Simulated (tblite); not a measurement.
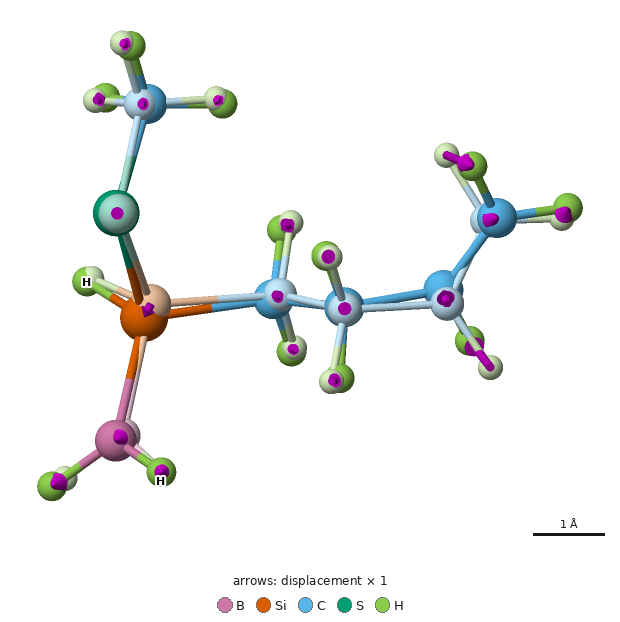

This is a relaxation of C5H13BSSi. The starting structure is drawn faded, the final one solid; purple arrows show the displacements, at their true length. The two geometries are superimposed by the best rigid fit.

The picture is a ball-and-stick view, seen face on.

The calculation used GFN2-xTB geometry optimisation, gas phase in tblite. 

Describe the change and its energy.

After 146 geometry steps the energy has fallen by 31.3 kJ/mol. The largest move after the best rigid fit is that of an H atom, 1.22 Å. By element the largest moves are H 1.22 Å, C 0.47 Å, B 0.29 Å, Si 0.22 Å, S 0.16 Å. Among the contacts that change: C–Si 1.883 → 1.923 Å, S–Si 2.156 → 2.185 Å, C–H 1.111 → 1.085 Å, C–C 1.343 → 1.320 Å. Bond angles that change, for instance: B–Si–H 108.4° → 120.6°, S–Si–H 109.7° → 102.5°, B–Si–C 109.0° → 115.6°. Groups turn about C–C by about 45°. The run took 2.4 s on 1 thread of Arm Neoverse N1, with other jobs on the host.
